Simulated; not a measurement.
**Al2Cl3: a trial structure relaxed**

Where does Al2Cl3 go from the start given, corundum type (R-3c, No. 167)?

Program: an electronic-structure code. Level of theory: DFT PBE, scalar-relativistic, plane waves, PAW. These are calculated values, not measurements.

## (1) The system as given

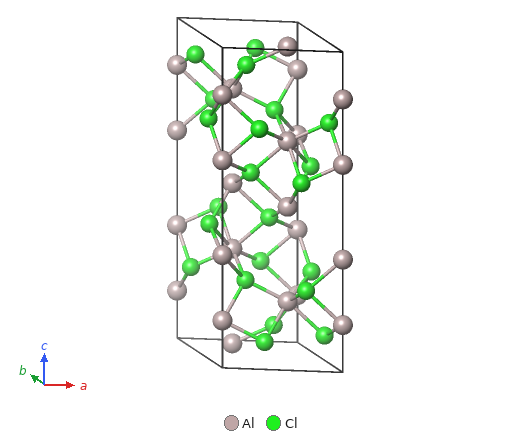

Start, viewed slightly off an axis; aluminium light grey, chlorine green. The cell drawn here is the conventional one.

As a file:

```cif
data_structure
_symmetry_space_group_name_H-M 'P 1'
_symmetry_Int_Tables_number 1
_cell_length_a 7.0374
_cell_length_b 7.0374
_cell_length_c 7.0374
_cell_angle_alpha 55.281
_cell_angle_beta 55.281
_cell_angle_gamma 55.281
_cell_volume 219.42
loop_
_atom_site_label
_atom_site_type_symbol
_atom_site_fract_x
_atom_site_fract_y
_atom_site_fract_z
_atom_site_occupancy
Al1 Al 0.85218 0.85218 0.85218 1
Al2 Al 0.64782 0.64782 0.64782 1
Al3 Al 0.14782 0.14782 0.14782 1
Al4 Al 0.35218 0.35218 0.35218 1
Cl1 Cl 0.05625 0.44375 0.75000 1
Cl2 Cl 0.75000 0.05625 0.44375 1
Cl3 Cl 0.44375 0.75000 0.05625 1
Cl4 Cl 0.94375 0.55625 0.25000 1
Cl5 Cl 0.25000 0.94375 0.55625 1
Cl6 Cl 0.55625 0.25000 0.94375 1
```

This is candidate A: corundum type (R-3c, No. 167).

## (2) Quick check of gap, pressure and forces (candidate A)

input.yaml reads:

```yaml
crystal:
  lattice:
    - [3.2648249727, 1.8849475768, 5.942471731]
    - [-3.2648249727, 1.8849475768, 5.942471731]
    - [0.0, -3.7698951537, 5.942471731]
  atoms:
    - { symbol: Al, position: [0.85218, 0.85218, 0.85218] }
    - { symbol: Al, position: [0.64782, 0.64782, 0.64782] }
    - { symbol: Al, position: [0.14782, 0.14782, 0.14782] }
    - { symbol: Al, position: [0.35218, 0.35218, 0.35218] }
    - { symbol: Cl, position: [0.05625, 0.44375, 0.75] }
    - { symbol: Cl, position: [0.75, 0.05625, 0.44375] }
    - { symbol: Cl, position: [0.44375, 0.75, 0.05625] }
    - { symbol: Cl, position: [0.94375, 0.55625, 0.25] }
    - { symbol: Cl, position: [0.25, 0.94375, 0.55625] }
    - { symbol: Cl, position: [0.55625, 0.25, 0.94375] }
basis:
  ecutwfc: 420
kpoints:
  mp_grid: { grid: [3, 3, 3] }
hamiltonian:
  xc: pbe
scf:
  occupations: { method: gaussian, width: 0.1 }
  lower_state_search: "off"
output:
  forces: true
  stress: true
  eigenvalues: true
```

Run with:

```sh
$ dft run input.yaml --threads 1 --pin off --max-ram 2560MiB --backend cpu --events-out ev --progress --plain --runs-dir out
```

The program printed (excerpt; [...] marks lines left out):

```text
[...]
SCF converged after 7 iterations
Free energy (F): -8631.639551 eV
[...]
E sigma→0 (E₀):  -8631.628920 eV
Entropy (-TS):   -0.021263 eV (-2.126 meV/atom)
Fermi energy:    6.224310 eV
[...]
--- Forces (eV/Å), atoms counted from 1 ---
  atom   1  Al     0.00000000     0.00000000    -0.21655548
  atom   2  Al    -0.00000000    -0.00000000     0.21655548
  atom   3  Al    -0.00000000    -0.00000000     0.21655548
  atom   4  Al    -0.00000000     0.00000000    -0.21655548
  atom   5  Cl     0.31777334     0.00000000     0.00000000
  atom   6  Cl    -0.15888667     0.27519978     0.00000000
  atom   7  Cl    -0.15888667    -0.27519978    -0.00000000
  atom   8  Cl    -0.31777334     0.00000000    -0.00000000
[...]
--- Stress (GPa, compression-positive) ---
        6.864102      -0.000000       0.000000
       -0.000000       6.864102      -0.000000
        0.000000      -0.000000       8.478039
  P = ⅓ Tr σ = 7.4021 GPa (74.021 kbar)
--- Band table (eV; the first three rows and the last of 6) ---
[...]
```

It took 2 s on 1 thread of Intel Xeon 6975P-C (Granite Rapids), shared host; peak memory 0.47 GiB.

From the probe: pressure 7.4 GPa, largest force 0.32 eV/Å, gap on this mesh none (metal). With stress or forces this large, a rough relaxation on a coarse mesh goes ahead of the careful one.

(Continued in part 2 of 4.)
